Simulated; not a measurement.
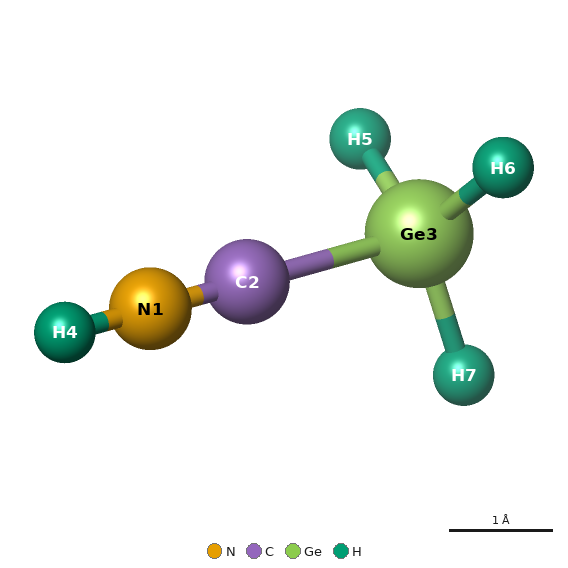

Numbered structure. State: charge +1, singlet. Computed geometry: PBE0-D4/def2-TZVP optimisation. No frequency run is at hand to confirm it as a minimum.

> How are the neighbours of atom 1 arranged?

N1 has 2 neighbours (C2 at 1.14, H4 at 1.01 Å); the arrangement is linear.

> How are the neighbours of atom 2 arranged?

C2 has 2 neighbours (N1 at 1.14, Ge3 at 2.03 Å); the arrangement is linear.

> How are the neighbours of atom 3 arranged?

Ge3 has 4 neighbours (C2 at 2.03, H5 at 1.52, H6 at 1.52, H7 at 1.52 Å); the arrangement is tetrahedral.

The PBE0-D4/def2-TZVP run behind this (7 atoms in its input) took 9 s of wall time on 2 threads of Arm Neoverse V2. The host was shared with other jobs. The program was a development build.
